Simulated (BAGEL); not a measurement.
# AlNH4O2 (SMILES [NH2][Al]([OH])[OH]): HF/STO-3G (density fitting with qzvpp-jkfit)

What is the energy change on altering one bond length of AlNH4O2 at HF/STO-3G (density fitting with qzvpp-jkfit)? 

The results are computed with BAGEL 1.2.2.

1 further run of the same task is left out (set aside as unsound or not needed).

### Step 1. The structure to begin with

AlNH4O2: 8 atoms, total charge 0, spin state singlet. As SMILES, `[NH2][Al]([OH])[OH]`. The shape is that of a PBE0-D4/def2-TZVP optimisation. This is one conformer, not always the lowest.

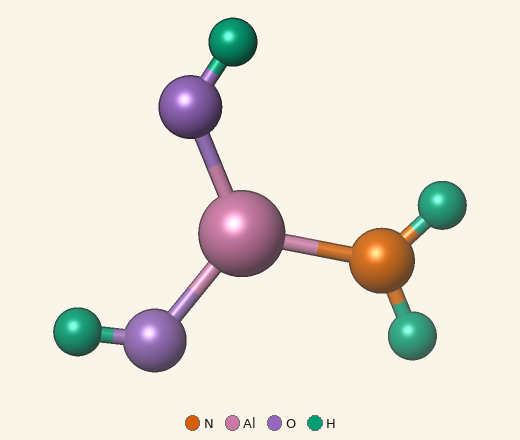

Viewed from a chosen angle; nitrogen orange, aluminium pink, oxygen purple, hydrogen teal.

### Step 2. The energy at HF/STO-3G (density fitting with qzvpp-jkfit)

Contents of calc.json:

```json
{ "bagel" : [

{
  "title" : "molecule",
  "basis" : "sto-3g",
  "df_basis" : "qzvpp-jkfit",
  "angstrom" : "true",
  "geometry" : [
    { "atom" : "N", "xyz" : [      -0.453400,       1.370900,       0.159000 ] },
    { "atom" : "Al", "xyz" : [       0.021900,      -0.314300,      -0.015200 ] },
    { "atom" : "O", "xyz" : [       1.569400,      -0.806100,      -0.500900 ] },
    { "atom" : "O", "xyz" : [      -1.140100,      -1.496100,       0.324200 ] },
    { "atom" : "H", "xyz" : [       0.132800,       2.170000,      -0.009000 ] },
    { "atom" : "H", "xyz" : [      -1.372600,       1.662000,       0.447700 ] },
    { "atom" : "H", "xyz" : [       2.287000,      -0.213800,      -0.712700 ] },
    { "atom" : "H", "xyz" : [      -0.952800,      -2.429800,       0.251200 ] }
  ]
},

{
  "title" : "hf",
  "charge" : 0
},

{
  "title" : "print",
  "file" : "orbitals.molden",
  "orbitals" : "true"
}

]}
```

Command:

```
BAGEL_NUM_THREADS=1 BAGEL calc.json > calc.out
```

Output:

```text
* using 1 threads per process

  ===============================================================
  ===============================================================

  *** Geometry ***

  { "atom" : "N", "xyz" : [     -0.856802,      2.590626,      0.300466 ] },
  { "atom" : "Al", "xyz" : [      0.041385,     -0.593941,     -0.028724 ] },
  { "atom" : "O", "xyz" : [      2.965736,     -1.523308,     -0.946564 ] },
  { "atom" : "O", "xyz" : [     -2.154477,     -2.827219,      0.612649 ] },
  { "atom" : "H", "xyz" : [      0.250956,      4.100706,     -0.017008 ] },
  { "atom" : "H", "xyz" : [     -2.593838,      3.140725,      0.846030 ] },
  { "atom" : "H", "xyz" : [      4.321804,     -0.404023,     -1.346808 ] },
  { "atom" : "H", "xyz" : [     -1.800531,     -4.591657,      0.474699 ] },

  Number of auxiliary basis functions:      431

  Since a DF basis is specified, we compute 2- and 3-index integrals:
    o Being stored without compression. Storage requirement is 0.003 GB

  Number of basis functions:       28
  Number of electrons      :       40

    * METHOD: MOLECULE                             0.11

  *** RHF ***

  === Nuclear Repulsion ===
   161.6987015513

      * DIIS with orbital gradients will be used.

  === RHF iteration (sto-3g) ===
      0       -442.73638457          0.02179315           0.01
      1       -442.85094789          0.00449176           0.01
      2       -442.85583020          0.00072674           0.01
      3       -442.85600803          0.00006419           0.01
      4       -442.85600956          0.00001614           0.01
      5       -442.85600968          0.00000520           0.01
      6       -442.85600969          0.00000093           0.01
      7       -442.85600970          0.00000019           0.01
      8       -442.85600970          0.00000004           0.01
      9       -442.85600970          0.00000001           0.01
     10       -442.85600970          0.00000000           0.01
    * SCF iteration converged.

    * Permanent dipole moment:
           (   -0.348923,    -0.373175,     0.101495) a.u.

    * METHOD: HF                                   0.21

    * METHOD: PRINT                                0.00

  ===============================================================
```

It took 0.48 s on 1 thread of Arm Neoverse V2, shared host.

### Step 3. The distorted shape, same level

Contents of job.json:

```json
{ "bagel": [

{
  "title": "molecule",
  "basis": "sto-3g",
  "df_basis": "qzvpp-jkfit",
  "angstrom": true,
  "geometry": [
    { "atom": "N", "xyz": [      -0.917641,       1.518437,       0.304707 ] },
    { "atom": "Al", "xyz": [      -0.442341,      -0.166763,       0.130507 ] },
    { "atom": "O", "xyz": [       1.569400,      -0.806100,      -0.500900 ] },
    { "atom": "O", "xyz": [      -1.604341,      -1.348563,       0.469907 ] },
    { "atom": "H", "xyz": [      -0.331441,       2.317537,       0.136707 ] },
    { "atom": "H", "xyz": [      -1.836841,       1.809537,       0.593407 ] },
    { "atom": "H", "xyz": [       2.287000,      -0.213800,      -0.712700 ] },
    { "atom": "H", "xyz": [      -1.417041,      -2.282263,       0.396907 ] }
  ]
},

{
  "title": "hf"
},

{
  "title": "print",
  "file": "orbitals.molden",
  "orbitals": true
}

]}
```

Command:

```
BAGEL_NUM_THREADS=1 BAGEL job.json > job.out
```

Output:

```text
* using 1 threads per process

  ===============================================================
  ===============================================================

  *** Geometry ***

  { "atom" : "N", "xyz" : [     -1.734090,      2.869430,      0.575813 ] },
  { "atom" : "Al", "xyz" : [     -0.835903,     -0.315136,      0.246622 ] },
  { "atom" : "O", "xyz" : [      2.965736,     -1.523308,     -0.946564 ] },
  { "atom" : "O", "xyz" : [     -3.031765,     -2.548415,      0.887996 ] },
  { "atom" : "H", "xyz" : [     -0.626333,      4.379510,      0.258339 ] },
  { "atom" : "H", "xyz" : [     -3.471126,      3.419529,      1.121377 ] },
  { "atom" : "H", "xyz" : [      4.321804,     -0.404023,     -1.346808 ] },
  { "atom" : "H", "xyz" : [     -2.677819,     -4.312852,      0.750046 ] },

  Number of auxiliary basis functions:      431

  Since a DF basis is specified, we compute 2- and 3-index integrals:
    o Being stored without compression. Storage requirement is 0.003 GB

  Number of basis functions:       28
  Number of electrons      :       40

    * METHOD: MOLECULE                             0.11

  *** RHF ***

  === Nuclear Repulsion ===
   150.2171761822

      * DIIS with orbital gradients will be used.

  === RHF iteration (sto-3g) ===
      0       -442.57021333          0.02525822           0.01
      1       -442.73087619          0.00768908           0.01
      2       -442.74463355          0.00114211           0.01
      3       -442.74518283          0.00031403           0.01
      4       -442.74521913          0.00008076           0.01
      5       -442.74522293          0.00002238           0.01
      6       -442.74522325          0.00000473           0.01
      7       -442.74522326          0.00000145           0.01
      8       -442.74522327          0.00000029           0.01
      9       -442.74522327          0.00000009           0.01
     10       -442.74522327          0.00000003           0.01
     11       -442.74522327          0.00000001           0.01
    * SCF iteration converged.

    * Permanent dipole moment:
           (    0.211701,    -0.480186,    -0.073300) a.u.

    * METHOD: HF                                   0.22

    * METHOD: PRINT                                0.00

  ===============================================================
```

It took 0.48 s on 1 thread of Arm Neoverse V2, shared host.

### Step 4. Outcome

At HF/STO-3G (density fitting with qzvpp-jkfit):

| quantity | value |
| --- | --- |
| first shape: total energy | -442.85601 Eh |
| first shape: dipole moment | 1.32 D |
| first shape: HOMO energy | -7.69 eV |
| first shape: LUMO energy | 11.21 eV |
| first shape: HOMO–LUMO gap | 18.89 eV |
| distorted shape: total energy | -442.74522 Eh |
| distorted shape: dipole moment | 1.35 D |
| distorted shape: HOMO energy | -6.57 eV |
| distorted shape: LUMO energy | 8.10 eV |
| distorted shape: HOMO–LUMO gap | 14.67 eV |
| energy change with the Al2–O3 bond stretched from 1.695 to 2.203 Å | 3.015 eV |

**Reading.** With the Al2–O3 bond stretched from 1.695 to 2.203 Å the energy rises by 3.01 eV (70 kcal/mol). The first shape isn't relaxed at this level, so the change isn't measured from a minimum. The minimal basis adds a large error of its own.
